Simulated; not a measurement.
Hf30Ca2O64: single-point calculation (part 1 of 2)

Hf30Ca2O64 (defect cell, 96 atoms in the cell), computed with DFT, r2SCAN, PAW, plane waves.

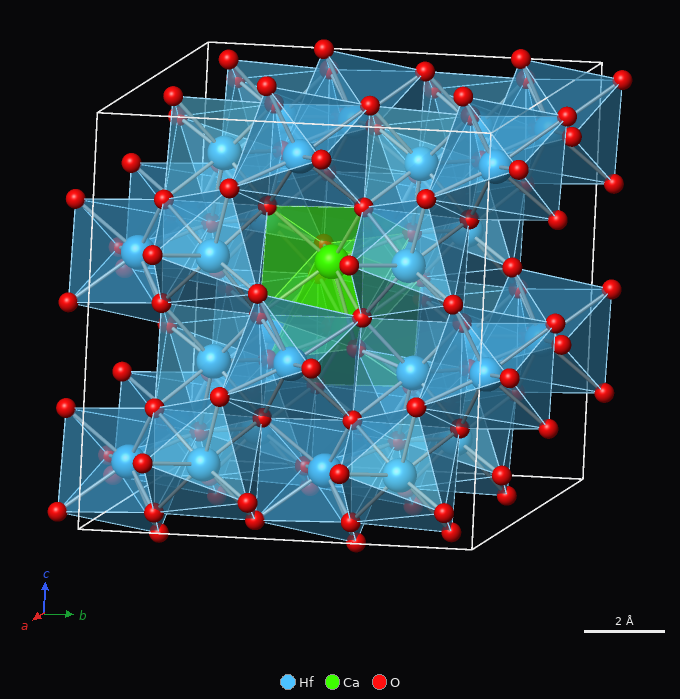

**Figure 1.** The structure (polyhedral view of the cell of the calculation, seen slightly off an axis; polyhedra are completed across the faces of the cell).

Input:
```yaml
crystal:
  lattice:
    - [10.192033, 0.000000, -0.028122]
    - [0.000000, 10.353053, 0.000000]
    - [-1.730651, 0.000000, 10.398275]
  atoms:
    - { symbol: Hf, position: [0.139085, 0.021646, 0.104863] }
    - { symbol: Hf, position: [0.137689, 0.019994, 0.603530] }
    - { symbol: Hf, position: [0.140746, 0.519380, 0.104989] }
    - { symbol: Hf, position: [0.143526, 0.519603, 0.603608] }
    - { symbol: Hf, position: [0.639015, 0.021267, 0.101913] }
    - { symbol: Hf, position: [0.639892, 0.021520, 0.605034] }
    - { symbol: Hf, position: [0.639541, 0.520317, 0.105319] }
    - { symbol: Hf, position: [0.362591, 0.270817, 0.148425] }
    - { symbol: Hf, position: [0.354324, 0.264994, 0.648956] }
    - { symbol: Hf, position: [0.357204, 0.769815, 0.146177] }
    - { symbol: Hf, position: [0.357667, 0.773121, 0.646491] }
    - { symbol: Hf, position: [0.861333, 0.271533, 0.146222] }
    - { symbol: Hf, position: [0.862317, 0.271275, 0.646318] }
    - { symbol: Hf, position: [0.860275, 0.769858, 0.143572] }
    - { symbol: Hf, position: [0.858436, 0.767541, 0.646722] }
    - { symbol: Hf, position: [0.360528, 0.479285, 0.895086] }
    - { symbol: Hf, position: [0.360247, 0.978043, 0.395266] }
    - { symbol: Hf, position: [0.361115, 0.978056, 0.898212] }
    - { symbol: Hf, position: [0.856629, 0.479938, 0.396503] }
    - { symbol: Hf, position: [0.859210, 0.480142, 0.895173] }
    - { symbol: Hf, position: [0.862514, 0.979645, 0.396768] }
    - { symbol: Hf, position: [0.860989, 0.977870, 0.895269] }
    - { symbol: Hf, position: [0.141730, 0.231949, 0.353462] }
    - { symbol: Hf, position: [0.139829, 0.229684, 0.856602] }
    - { symbol: Hf, position: [0.137708, 0.728332, 0.353917] }
    - { symbol: Hf, position: [0.138703, 0.727924, 0.853918] }
    - { symbol: Hf, position: [0.642420, 0.226340, 0.353634] }
    - { symbol: Hf, position: [0.642735, 0.229783, 0.854117] }
    - { symbol: Hf, position: [0.646044, 0.734678, 0.351441] }
    - { symbol: Hf, position: [0.637514, 0.728502, 0.851675] }
    - { symbol: Ca, position: [0.637328, 0.512882, 0.605941], spin: 0.143 }
    - { symbol: Ca, position: [0.362704, 0.486725, 0.393724], spin: 0.143 }
    - { symbol: O, position: [0.033064, 0.164878, 0.171865] }
    - { symbol: O, position: [0.036037, 0.166632, 0.672556] }
    - { symbol: O, position: [0.029262, 0.663854, 0.170133] }
    - { symbol: O, position: [0.033820, 0.665318, 0.671722] }
    - { symbol: O, position: [0.539042, 0.169482, 0.164888] }
    - { symbol: O, position: [0.537188, 0.174513, 0.665710] }
    - { symbol: O, position: [0.534895, 0.672070, 0.166513] }
    - { symbol: O, position: [0.534114, 0.684195, 0.667489], spin: 0.143 }
    - { symbol: O, position: [0.463901, 0.420499, 0.082225] }
    - { symbol: O, position: [0.432861, 0.434085, 0.610806], spin: 0.143 }
    - { symbol: O, position: [0.463960, 0.920734, 0.083384] }
    - { symbol: O, position: [0.462449, 0.922932, 0.582740] }
    - { symbol: O, position: [0.964666, 0.416547, 0.078035] }
    - { symbol: O, position: [0.966652, 0.418488, 0.580126] }
    - { symbol: O, position: [0.966265, 0.916055, 0.078123] }
    - { symbol: O, position: [0.966175, 0.914637, 0.578485] }
    - { symbol: O, position: [0.465880, 0.315054, 0.332645], spin: 0.143 }
    - { symbol: O, position: [0.464898, 0.326996, 0.834338] }
    - { symbol: O, position: [0.462964, 0.825052, 0.334586] }
    - { symbol: O, position: [0.461128, 0.830008, 0.835150] }
    - { symbol: O, position: [0.966352, 0.334238, 0.328389] }
    - { symbol: O, position: [0.970791, 0.335707, 0.830045] }
    - { symbol: O, position: [0.964027, 0.832976, 0.327659] }
    - { symbol: O, position: [0.967038, 0.834624, 0.828345] }
    - { symbol: O, position: [0.034012, 0.084983, 0.421796] }
    - { symbol: O, position: [0.033824, 0.083529, 0.922068] }
    - { symbol: O, position: [0.033503, 0.581022, 0.420026] }
    - { symbol: O, position: [0.035342, 0.582922, 0.922104] }
    - { symbol: O, position: [0.537715, 0.076566, 0.417480] }
    - { symbol: O, position: [0.536275, 0.078447, 0.916727] }
    - { symbol: O, position: [0.567140, 0.565436, 0.388559], spin: 0.143 }
    - { symbol: O, position: [0.536042, 0.579132, 0.918219] }
    - { symbol: O, position: [0.217105, 0.372698, 0.233451], spin: 0.143 }
    - { symbol: O, position: [0.221549, 0.377844, 0.745490] }
    - { symbol: O, position: [0.222863, 0.881346, 0.240681] }
    - { symbol: O, position: [0.221266, 0.879994, 0.741447] }
    - { symbol: O, position: [0.724440, 0.378324, 0.239723] }
    - { symbol: O, position: [0.733076, 0.369688, 0.749890], spin: 0.143 }
    - { symbol: O, position: [0.724302, 0.880190, 0.238501] }
    - { symbol: O, position: [0.723246, 0.879800, 0.740309] }
    - { symbol: O, position: [0.276149, 0.128884, 0.011341] }
    - { symbol: O, position: [0.277114, 0.126229, 0.508744] }
    - { symbol: O, position: [0.277647, 0.628267, 0.007449] }
    - { symbol: O, position: [0.267264, 0.639037, 0.512215], spin: 0.143 }
    - { symbol: O, position: [0.777241, 0.129607, 0.008516] }
    - { symbol: O, position: [0.778258, 0.124554, 0.511700] }
    - { symbol: O, position: [0.774173, 0.628155, 0.009519] }
    - { symbol: O, position: [0.783124, 0.635231, 0.502345], spin: 0.143 }
    - { symbol: O, position: [0.276883, 0.119697, 0.259857] }
    - { symbol: O, position: [0.275736, 0.119250, 0.761678] }
    - { symbol: O, position: [0.266827, 0.629852, 0.250283], spin: 0.143 }
    - { symbol: O, position: [0.275687, 0.621194, 0.760480] }
    - { symbol: O, position: [0.778843, 0.119494, 0.258743] }
    - { symbol: O, position: [0.777260, 0.118211, 0.759548] }
    - { symbol: O, position: [0.778649, 0.621767, 0.254732] }
    - { symbol: O, position: [0.782977, 0.626768, 0.766647], spin: 0.143 }
    - { symbol: O, position: [0.216967, 0.364345, 0.497809], spin: 0.143 }
    - { symbol: O, position: [0.225858, 0.371329, 0.990720] }
    - { symbol: O, position: [0.221854, 0.875061, 0.488531] }
    - { symbol: O, position: [0.222827, 0.869895, 0.991666] }
    - { symbol: O, position: [0.732844, 0.360533, 0.487859], spin: 0.143 }
    - { symbol: O, position: [0.722329, 0.371266, 0.992833] }
    - { symbol: O, position: [0.723130, 0.873441, 0.491539] }
    - { symbol: O, position: [0.724003, 0.870547, 0.988784] }
  symmetry: { detect: false }
kpoints:
  mp_grid: { grid: [1, 1, 1], shift: [0.25, 0.25, 0.25] }
hamiltonian:
  xc: r2scan
magnetization:
  spin_polarized: true
scf:
  occupations: { method: fermi_dirac, width: 0.01 }
output:
  forces: true
  eigenvalues: true
  populations: true
  eigenstates: { kpoints: [[0.25, 0.25, 0.25]], e_range: [-6.0, 6.0], localisation: true }
  write_density: true
  write_potential: true
  elf: true
  volumetric_format: npy
```

Command:
```bash
dft run in.yaml --threads 11 --pin off --max-ram 102600MiB --runs-dir r --events-out ev --progress --plain --backend cuda --devices 0, --max-vram 75GiB
```

Log:
```
Pseudopotentials: kind: paw
Functional definition: r2SCAN
  parameter k0 = 0.174
  parameter k1 = 0.065
  parameter a1 = 4.9479
  exchange = r2scan_x(k0 = k0, k1 = k1, a1 = a1)
  correlation = r2scan_c
Crystal: 96 atoms, lattice volume = 1096.708 Å³
Basis set: ecut = 500 eV, 27823 PW (Γ), exchange–correlation on 300×320×320 points (64 copies of the dense FFT grid, shifted against one another)
Bands: 712, of which v1, the nominal top of the filled ones, is band 592 counted from 1 (591 counted from 0)
Symmetry: 1 space group operations
k-points: 1
Non-local potential: Hf, projectors of the file, l = 0: 3, l = 1: 2, l = 2: 2, l = 3: 3
Non-local potential: Ca, projectors of the file, l = 0: 3, l = 1: 2, l = 2: 2
Non-local potential: O, projectors of the file, l = 0: 2, l = 1: 2, l = 2: 1
PAW form: soft (Blöchl's): semilocal exchange-correlation on the pseudo side does not see the compensation charge
PAW frozen core: Hf, regenerated for the run's functional (the file was generated under x = pbe(κ = 0.804, μ = 0.2195149727645171), c = pbe(β = 0.06672455060314922))
PAW frozen core: Ca, regenerated for the run's functional (the file was generated under x = pbe(κ = 0.804, μ = 0.2195149727645171), c = pbe(β = 0.06672455060314922))
PAW frozen core: O, regenerated for the run's functional (the file was generated under x = pbe(κ = 0.804, μ = 0.2195149727645171), c = pbe(β = 0.06672455060314922))
PAW one-centre angular grid: Hf, 974 points (default); XC on 160 Gauss nodes
PAW one-centre angular grid: Ca, 302 points (default); XC on 160 Gauss nodes
PAW one-centre angular grid: O, 302 points (default); XC on 160 Gauss nodes
Initial density: superposition of atomic densities (chi_scale 0.1, normalization cell, long waves kept (reshape's long-wave potential 0.22 eV rms))
Starting moments: Σ|m| = 2.002 μB on 14 of 96 sites
Initial wavefunctions: pseudopotential atomic-orbital guess
Functional: x = r2scan, c = r2scan; τ floored in thin density (d = 2e-4 eV/Å³)
SCF iter   1: F=—  HF=-512220.258772 eV  |F-HF|=—  |Δ(HF+E_count)|=         —  Δρ=4.61e-2 (↑4.56e-2 ↓4.61e-2)  dr2=8.58e1  dr2_τ=1.48e0  dr2_m=1.33e-1  M=0.317 μB ∫|m|=0.931 μB  β_m=0.30  ethr=3.10e-3  ⟨swp⟩=6.0  Hψ=4837  notcnv=0  defer=12
preconditioner: auto → Resta (q_TF=auto, 2.763 Å⁻¹)  ε∞=4.6  [insulator: Δε(μ)=0.033 eV  Ē_g=19.730 eV  σ=0.010 eV  W_gap=0.68  n_scr=410 (ndim 8)  ℏωp=37.5 eV  f_vac=0.005  D(μ)=26.71/eV (n_scr^D=170)  ε∞_Penn≈4.6]
spin=Collinear: Resta preconditioning applied to the charge; magnetization (m = ρ↑ − ρ↓) channel mixes plain (no charge-response kernel on spin).
SCF iter   2: F=—  HF=-512211.989234 eV  |F-HF|=—  |Δ(HF+E_count)|=    8.27e0  Δρ=3.24e-2 (↑3.08e-2 ↓3.24e-2)  dr2=4.30e1  dr2_τ=8.15e-1  dr2_m=9.66e-2  M=0.431 μB ∫|m|=0.823 μB  β_m=0.30  ethr=3.10e-3  ⟨swp⟩=2.5  Hψ=2713  notcnv=0  defer=229  κ⁻¹=1.0e0(r=1)
SCF iter   3: F=—  HF=-512209.548760 eV  |F-HF|=—  |Δ(HF+E_count)|=    2.44e0  Δρ=2.51e-2 (↑2.29e-2 ↓2.51e-2)  dr2=2.39e1  dr2_τ=4.64e-1  dr2_m=1.30e-1  M=1.196 μB ∫|m|=1.416 μB  β_m=0.30  ethr=3.10e-3  ⟨swp⟩=2.0  Hψ=2238  notcnv=0  defer=223  κ⁻¹=1.1e-1(r=2)
SCF iter   4: F=—  HF=-512207.807325 eV  |F-HF|=—  |Δ(HF+E_count)|=    1.74e0  Δρ=1.25e-2 (↑1.25e-2 ↓1.02e-2)  dr2=6.90e0  dr2_τ=1.50e-1  dr2_m=1.59e-1  M=1.813 μB ∫|m|=2.076 μB  β_m=0.30  ethr=2.02e-3  ⟨swp⟩=2.0  Hψ=1873  notcnv=0  defer=223  κ⁻¹=2.2e-2(r=3)
SCF iter   5: F=—  HF=-512207.620847 eV  |F-HF|=—  |Δ(HF+E_count)|=   1.86e-1  Δρ=1.24e-2 (↑7.41e-3 ↓1.24e-2)  dr2=4.29e0  dr2_τ=9.35e-2  dr2_m=4.97e-1  M=2.804 μB ∫|m|=2.935 μB  β_m=0.30  ethr=5.82e-4  ⟨swp⟩=3.0  Hψ=2461  notcnv=0  defer=222  κ⁻¹=1.7e-2(r=4)
SCF iter   6: F=—  HF=-512207.781040 eV  |F-HF|=—  |Δ(HF+E_count)|=   1.60e-1  Δρ=1.23e-2 (↑6.60e-3 ↓1.23e-2)  dr2=2.71e0  dr2_τ=3.02e-2  dr2_m=6.18e-1  M=3.777 μB ∫|m|=3.916 μB  β_m=0.30  ethr=3.62e-4  ⟨swp⟩=2.0  Hψ=1218  notcnv=0  defer=222  κ⁻¹=1.8e-3(r=5)
SCF iter   7: F=—  HF=-512207.951821 eV  |F-HF|=—  |Δ(HF+E_count)|=   1.71e-1  Δρ=8.04e-3 (↑4.78e-3 ↓8.04e-3)  dr2=8.48e-1  dr2_τ=1.85e-2  dr2_m=2.73e-1  M=3.432 μB ∫|m|=3.686 μB  β_m=0.30  ethr=2.29e-4  ⟨swp⟩=3.0  Hψ=1219  notcnv=0  defer=222  κ⁻¹=1.5e-3(r=6)
SCF iter   8: F=—  HF=-512208.075844 eV  |F-HF|=—  |Δ(HF+E_count)|=   1.24e-1  Δρ=6.42e-3 (↑3.78e-3 ↓6.42e-3)  dr2=4.73e-1  dr2_τ=1.30e-2  dr2_m=1.70e-1  M=3.503 μB ∫|m|=3.823 μB  β_m=0.30  ethr=7.17e-5  ⟨swp⟩=4.0  Hψ=2035  notcnv=0  defer=222  κ⁻¹=1.4e-3(r=7)
SCF iter   9: F=—  HF=-512208.146884 eV  |F-HF|=—  |Δ(HF+E_count)|=   7.10e-2  Δρ=5.47e-3 (↑3.53e-3 ↓5.47e-3)  dr2=4.65e-1  dr2_τ=7.54e-3  dr2_m=1.38e-1  M=3.967 μB ∫|m|=4.296 μB  β_m=0.30  ethr=3.99e-5  ⟨swp⟩=2.0  Hψ=1840  notcnv=0  defer=222  κ⁻¹=4.8e-4(r=8)
SCF iter  10: F=—  HF=-512208.205383 eV  |F-HF|=—  |Δ(HF+E_count)|=   5.85e-2  Δρ=4.45e-3 (↑2.09e-3 ↓4.45e-3)  dr2=4.71e-1  dr2_τ=1.09e-2  dr2_m=5.62e-2  M=3.212 μB ∫|m|=3.712 μB  β_m=0.30  ethr=3.93e-5  ⟨swp⟩=5.0  Hψ=2111  notcnv=0  defer=222  κ⁻¹=6.4e-4(r=8)
SCF iter  11: F=—  HF=-512208.220792 eV  |F-HF|=—  |Δ(HF+E_count)|=   1.54e-2  Δρ=3.31e-3 (↑2.33e-3 ↓3.31e-3)  dr2=7.72e-2  dr2_τ=6.15e-3  dr2_m=6.93e-2  M=3.982 μB ∫|m|=4.410 μB  β_m=0.30  ethr=3.93e-5  ⟨swp⟩=3.5  Hψ=1623  notcnv=0  defer=222  κ⁻¹=4.4e-4(r=8)
SCF iter  12: F=—  HF=-512208.227523 eV  |F-HF|=—  |Δ(HF+E_count)|=   6.73e-3  Δρ=2.50e-3 (↑1.97e-3 ↓2.50e-3)  dr2=5.59e-2  dr2_τ=1.32e-3  dr2_m=4.35e-2  M=4.000 μB ∫|m|=4.491 μB  β_m=0.30  ethr=6.52e-6  ⟨swp⟩=4.0  Hψ=2308  notcnv=0  defer=229  κ⁻¹=2.2e-4(r=8)
SCF iter  13: F=—  HF=-512208.248236 eV  |F-HF|=—  |Δ(HF+E_count)|=   2.07e-2  Δρ=2.18e-3 (↑1.58e-3 ↓2.18e-3)  dr2=4.99e-2  dr2_τ=7.62e-4  dr2_m=2.93e-2  M=4.000 μB ∫|m|=4.544 μB  β_m=1.20  ethr=4.72e-6  ⟨swp⟩=2.0  Hψ=2039  notcnv=0  defer=229
Mixer restart at iter 13: flushing history
spin-set hold released at iteration 13 (site moments contracting): the magnetisation degrees of freedom join the quasi-Newton model from the next iteration; the mixer history was flushed
SCF iter  14: F=—  HF=-512208.272842 eV  |F-HF|=—  |Δ(HF+E_count)|=   2.46e-2  Δρ=2.23e-3 (↑5.62e-4 ↓2.23e-3)  dr2=7.08e-2  dr2_τ=2.01e-3  dr2_m=1.48e-2  M=4.000 μB ∫|m|=4.695 μB  β_m=1.20  ethr=4.21e-6  ⟨swp⟩=4.0  Hψ=2153  notcnv=0  defer=229  κ⁻¹=1.0e0(r=1)
SCF iter  15: F=—  HF=-512208.282967 eV  |F-HF|=—  |Δ(HF+E_count)|=   1.01e-2  Δρ=2.57e-3 (↑4.53e-4 ↓2.57e-3)  dr2=1.31e-1  dr2_τ=1.79e-3  dr2_m=1.51e-2  M=4.000 μB ∫|m|=4.713 μB  β_m=1.20  ethr=4.21e-6  ⟨swp⟩=2.0  Hψ=2076  notcnv=0  defer=229  κ⁻¹=2.9e-2(r=2)
SCF iter  16: F=—  HF=-512208.286802 eV  |F-HF|=—  |Δ(HF+E_count)|=   3.83e-3  Δρ=1.25e-3 (↑4.38e-4 ↓1.25e-3)  dr2=3.51e-2  dr2_τ=3.74e-4  dr2_m=2.89e-3  M=4.000 μB ∫|m|=4.709 μB  β_m=1.20  ethr=4.21e-6  ⟨swp⟩=1.0  Hψ=1195  notcnv=0  defer=229  κ⁻¹=1.1e-2(r=3)
SCF iter  17: F=—  HF=-512208.299590 eV  |F-HF|=—  |Δ(HF+E_count)|=   1.28e-2  Δρ=3.88e-3 (↑4.16e-4 ↓3.88e-3)  dr2=2.80e-1  dr2_τ=4.43e-3  dr2_m=3.67e-2  M=4.000 μB ∫|m|=4.742 μB  β_m=1.20  ethr=2.97e-6  ⟨swp⟩=3.0  Hψ=2084  notcnv=0  defer=229  κ⁻¹=3.8e-4(r=4)
SCF iter  18: F=—  HF=-512208.289310 eV  |F-HF|=—  |Δ(HF+E_count)|=   1.03e-2  Δρ=5.70e-4 (↑3.26e-4 ↓5.70e-4)  dr2=8.29e-3  dr2_τ=1.22e-4  dr2_m=5.69e-4  M=4.000 μB ∫|m|=4.752 μB  β_m=1.20  ethr=2.97e-6  ⟨swp⟩=2.0  Hψ=2300  notcnv=0  defer=229  κ⁻¹=8.1e-5(r=5)
SCF iter  19: F=—  HF=-512208.278831 eV  |F-HF|=—  |Δ(HF+E_count)|=   1.05e-2  Δρ=3.49e-4 (↑1.67e-4 ↓3.49e-4)  dr2=2.73e-3  dr2_τ=4.09e-5  dr2_m=2.57e-4  M=4.000 μB ∫|m|=4.764 μB  β_m=1.20  ethr=7.00e-7  ⟨swp⟩=2.0  Hψ=1737  notcnv=0  defer=229  κ⁻¹=7.8e-5(r=6)
SCF iter  20: F=—  HF=-512208.284191 eV  |F-HF|=—  |Δ(HF+E_count)|=   5.36e-3  Δρ=1.48e-4 (↑7.56e-5 ↓1.48e-4)  dr2=5.52e-4  dr2_τ=9.98e-6  dr2_m=4.00e-5  M=4.000 μB ∫|m|=4.776 μB  β_m=1.20  ethr=2.31e-7  ⟨swp⟩=2.0  Hψ=2139  notcnv=0  defer=229  κ⁻¹=7.7e-5(r=7)
SCF iter  21: F=—  HF=-512208.276734 eV  |F-HF|=—  |Δ(HF+E_count)|=   7.46e-3  Δρ=4.09e-4 (↑5.75e-5 ↓4.09e-4)  dr2=3.14e-3  dr2_τ=5.01e-5  dr2_m=4.03e-4  M=4.000 μB ∫|m|=4.779 μB  β_m=1.20  ethr=4.66e-8  ⟨swp⟩=2.0  Hψ=2138  notcnv=0  defer=229  κ⁻¹=5.0e-5(r=8)
SCF iter  22: F=—  HF=-512208.276767 eV  |F-HF|=—  |Δ(HF+E_count)|=   3.29e-5  Δρ=7.63e-5 (↑3.88e-5 ↓7.63e-5)  dr2=1.09e-4  dr2_τ=2.12e-6  dr2_m=1.12e-5  M=4.000 μB ∫|m|=4.780 μB  β_m=1.20  ethr=4.66e-8  ⟨swp⟩=2.0  Hψ=1999  notcnv=0  defer=229  κ⁻¹=1.2e-5(r=8)
SCF iter  23: F=—  HF=-512208.281137 eV  |F-HF|=—  |Δ(HF+E_count)|=   4.37e-3  Δρ=6.68e-5 (↑2.89e-5 ↓6.68e-5)  dr2=8.32e-5  dr2_τ=1.48e-6  dr2_m=8.65e-6  M=4.000 μB ∫|m|=4.779 μB  β_m=1.20  ethr=9.20e-9  ⟨swp⟩=2.0  Hψ=1719  notcnv=0  defer=229  κ⁻¹=7.8e-6(r=8)
SCF iter  24: F=—  HF=-512208.281161 eV  |F-HF|=—  |Δ(HF+E_count)|=   2.37e-5  Δρ=5.11e-5 (↑1.07e-5 ↓5.11e-5)  dr2=4.45e-5  dr2_τ=7.88e-7  dr2_m=6.17e-6  M=4.000 μB ∫|m|=4.778 μB  β_m=1.20  ethr=7.03e-9  ⟨swp⟩=2.0  Hψ=2047  notcnv=0  defer=229  κ⁻¹=2.1e-6(r=8)
SCF iter  25: F=—  HF=-512208.281163 eV  |F-HF|=—  |Δ(HF+E_count)|=   2.28e-6  Δρ=1.68e-5 (↑6.37e-6 ↓1.68e-5)  dr2=5.99e-6  dr2_τ=9.42e-8  dr2_m=6.20e-7  M=4.000 μB ∫|m|=4.778 μB  β_m=1.20  ethr=3.75e-9  ⟨swp⟩=2.0  Hψ=2068  notcnv=0  defer=229  κ⁻¹=1.8e-6(r=8)
SCF iter  26: F=—  HF=-512208.281163 eV  |F-HF|=—  |Δ(HF+E_count)|=   3.61e-7  Δρ=8.97e-6 (↑4.92e-6 ↓8.97e-6)  dr2=1.65e-6  dr2_τ=2.95e-8  dr2_m=1.46e-7  M=4.000 μB ∫|m|=4.778 μB  β_m=1.20  ethr=5.06e-10  ⟨swp⟩=2.0  Hψ=2066  notcnv=0  defer=229  κ⁻¹=2.1e-5(r=8)
SCF iter  27: F=—  HF=-512208.281163 eV  |F-HF|=—  |Δ(HF+E_count)|=   2.68e-7  Δρ=1.13e-5 (↑2.82e-6 ↓1.13e-5)  dr2=2.34e-6  dr2_τ=3.82e-8  dr2_m=2.91e-7  M=4.000 μB ∫|m|=4.778 μB  β_m=1.20  ethr=1.39e-10  ⟨swp⟩=2.0  Hψ=2069  notcnv=0  defer=229  κ⁻¹=8.8e-6(r=8)
SCF iter  28: F=—  HF=-512208.281163 eV  |F-HF|=—  |Δ(HF+E_count)|=   1.95e-7  Δρ=3.65e-6 (↑1.35e-6 ↓3.65e-6)  dr2=2.10e-7  dr2_τ=5.39e-9  dr2_m=2.92e-8  M=4.000 μB ∫|m|=4.778 μB  β_m=1.20  ethr=1.39e-10  ⟨swp⟩=2.0  Hψ=2069  notcnv=0  defer=229  κ⁻¹=7.4e-6(r=8)
SCF iter  29: F=-512208.281163 eV  HF=-512208.281163 eV  |F-HF|=9.08e-9  |Δ(HF+E_count)|=   7.22e-9  Δρ=9.07e-7 (↑7.75e-7 ↓9.07e-7)  dr2=2.15e-8  dr2_τ=3.88e-10  dr2_m=7.33e-10  M=4.000 μB ∫|m|=4.778 μB  ethr=8.45e-12  ⟨swp⟩=13.0  Hψ=11523  notcnv=0
SCF 1 converged in 29 iterations: F = -512208.281163 eV  dr2 = 2.15e-8
  greatest PAW one-centre occupation: 0.999 electrons in one spin orbital (limit 2), on the Hf atom at site 20 (counted from 0), in its partial waves of l = 3
```

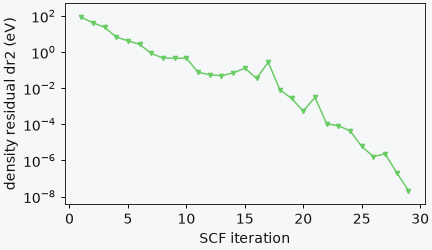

**Figure 2.** Convergence of the self-consistent field: density residual dr2 against the SCF iteration. The residual falls unevenly and jumps up by a factor of two or more 2 times on the way down.

A run of the r2SCAN single point behind this (96 atoms in its input) took 14 s on one NVIDIA H100 GPU, with 11 threads of AMD EPYC 7R13. The host was shared, so the time is rough. The program was a development build.
